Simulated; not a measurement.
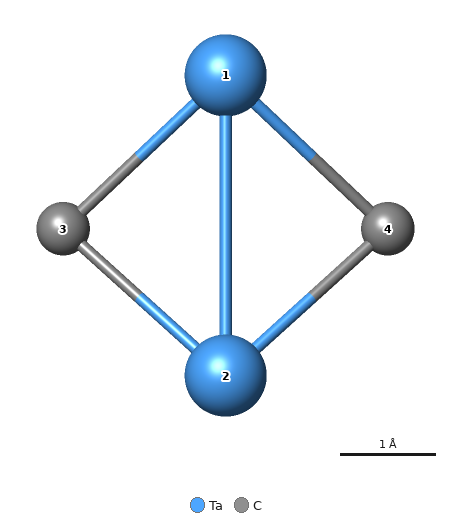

The structure (ball-and-stick view, seen on its broad side; atoms are numbered from 1 in the order of the input). Sticks mark near contacts. Bond lengths as drawn: C–Ta 2.41 Å and Ta–Ta 3.17 Å.

Run report: C2Ta2, single-point calculation

- system: C2Ta2
- method: RKS wB97X-D/def2-mTZVP

The geometry was changed on purpose from one at this level: PBE-D4/def2-TZVP.

## Input
```yaml
crystal:
  periodic: [false, false, false]
  atoms:
    - {symbol: Ta, position_ang: [1.047550, 1.042943, -0.644272]}
    - {symbol: Ta, position_ang: [-0.513675, -1.346074, 0.724155]}
    - {symbol: C, position_ang: [-0.071550, 0.897567, 1.485353]}
    - {symbol: C, position_ang: [-0.462325, -0.594436, -1.565236]}
basis:
  gaussian: {orbitals: def2-mTZVP}
hamiltonian: {xc: {name: wB97X-D}}
scf: {lower_state_search: light}
```

Run as:
```bash
dft run in.yaml --threads 4 --pin off --events-out ev --progress --plain --max-ram 3916MiB
```

## The program's output
```
Error: YAML parse error: error: line 10 column 19: hamiltonian.xc: no functional is named "wB97X-D"; the names, which are not case-sensitive, are SVWN5, SPW92, PBE, PBE0, PBEsol, revPBE, revPBE0, RPBE, rPW86-PBE, HSE06, wPBEh, LC-wPBE, HISS, HF, BLYP, B3LYP, B3LYP5, BHLYP, CAM-B3LYP, r2SCAN, r2SCANh, r2SCAN0, r2SCAN50, B97, wB97, wB97X, wB97X-V, B97M-V, wB97M-V, B2PLYP, B2GP-PLYP, PBE0-DH, PBE-QIDH
  --> <input>:10:19
   |
 8 | basis:
 9 |   gaussian: {orbitals: def2-mTZVP}
10 | hamiltonian: {xc: {name: wB97X-D}}
   |                   ^ hamiltonian.xc: no functional is named "wB97X-D"; the names, which are not case-sensitive, are SVWN5, SPW92, PBE, PBE0, PBEsol, revPBE, revPBE0, RPBE, rPW86-PBE, HSE06, wPBEh, LC-wPBE, HISS, HF, BLYP, B3LYP, B3LYP5, BHLYP, CAM-B3LYP, r2SCAN, r2SCANh, r2SCAN0, r2SCAN50, B97, wB97, wB97X, wB97X-V, B97M-V, wB97M-V, B2PLYP, B2GP-PLYP, PBE0-DH, PBE-QIDH
11 | scf: {lower_state_search: light}
   |
```

## What the run reported

```csv
quantity,value
outcome,refused by the program
hardware,"4 threads of Arm Neoverse V2, 23 GiB of memory available, shared host"
```

## What went wrong

A setting was made wrong on purpose: method. The program refused the input: “YAML parse error: error: line 10 column 19: hamiltonian.xc: no functional is named "wB97X-D" …”

Time and hardware: the run behind this (4 atoms in its input) lasted 0.05 s of wall time on 4 threads of Arm Neoverse V2. The machine was shared with other jobs. The program was a development build.
